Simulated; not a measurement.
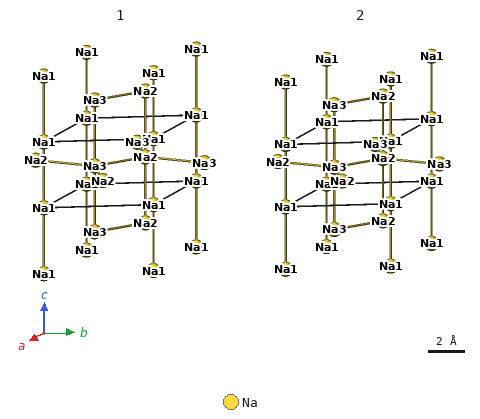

Two geometries of crystalline Na (built on the omega_191 type), drawn at one scale. One is the start of a relaxation, the other its converged end. A ball-and-stick model of the cell of the calculation, seen slightly off an axis.

These are results of DFT PBE, scalar-relativistic, plane waves, PAW, not measurements. (plane-wave cutoff 420 eV; k-point mesh 9 × 9 × 12; occupations gaussian; smearing width 0.1 eV; no spin polarisation; cell and atoms relaxed; force threshold 0.01 eV/Å; at most 80 steps)

Q: Which of the two is the end point?

A: Structure 2 is the relaxed one. Case: omega type (P6/mmm, No. 191). After 3 accepted moves (4 points after the start) the energy has fallen by 49.3 meV per cell of the calculation. All forces vanish by symmetry, so only the cell relaxes. Pressure: −0.83 GPa at the start and −0.01 GPa at the end. At 1 point the geometry stayed and the basis and grid were re-selected for the new cell (energy shift of 0.6 meV per cell of the calculation at most each time). The atoms keep their places relative to the cell (all moves are under 0.005 Å). Cell: a = b 6.236 → 5.974 Å (−4.2 %), c 3.823 → 3.619 Å (−5.3 %). Volume −13.1 %. Among the contacts that change: Na1–Na1 3.823 → 3.619 Å, Na2–Na3 3.600 → 3.449 Å. The space group stays P6/mmm (No. 191). The run took about 29 core-seconds on a shared host.
